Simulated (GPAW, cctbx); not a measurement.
# Convergence of structure factors with the k-point mesh: SnAu

SnAu (space group P6₃/mmc, No. 194), with a = 3.738 Å and c = 7.845 Å. Three structure factors of the conventional cell, by PBE in GPAW, with meshes from 2 × 2 × 1 to 7 × 7 × 3 at a cutoff of 450 eV. The geometry is the one relaxed with PBE.

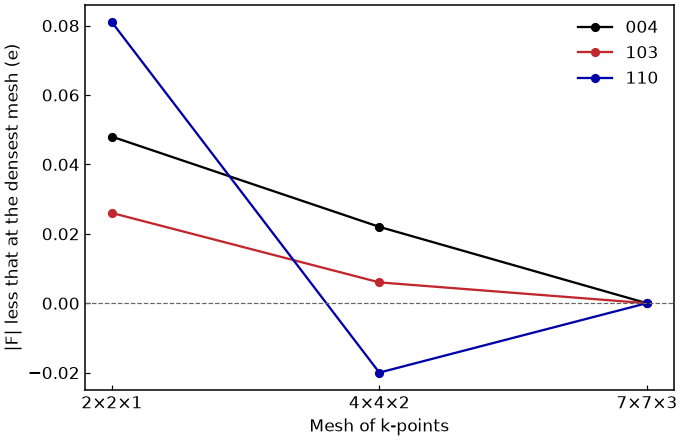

At 2 × 2 × 1 the worst of the three is off by 0.081 e from the last run. From 4 × 4 × 2 on, all three stay within 0.05 e of it. Bonding changes these structure factors by 0.36, 0.29 and 0.26 e.

Unless a measurement is named, the values are calculated.

Run times and hardware (SnAu), on shared hosts:

| program | run | level | atoms | k-mesh | cutoff | hardware | runs | wall time |
| --- | --- | --- | --- | --- | --- | --- | --- | --- |
| GPAW | SCF and density | PBE | 4 | 7×7×3 | 450 eV | 4 MPI ranks of Arm Neoverse N1 | 1 | 16 s |
| cctbx | structure factors | – | – | – | – | 1 thread of Arm Neoverse N1 | 3 | 0.4 to 0.56 s each |
| GPAW | SCF and density | PBE | 4 | 2×2×1 | 450 eV | 4 MPI ranks of Arm Neoverse N1 | 1 | 10 s |
| GPAW | SCF and density | PBE | 4 | 4×4×2 | 450 eV | 4 MPI ranks of Arm Neoverse N1 | 1 | 13 s |

Each time is that of one step. Some steps read the files of earlier runs, which need not all be listed here.
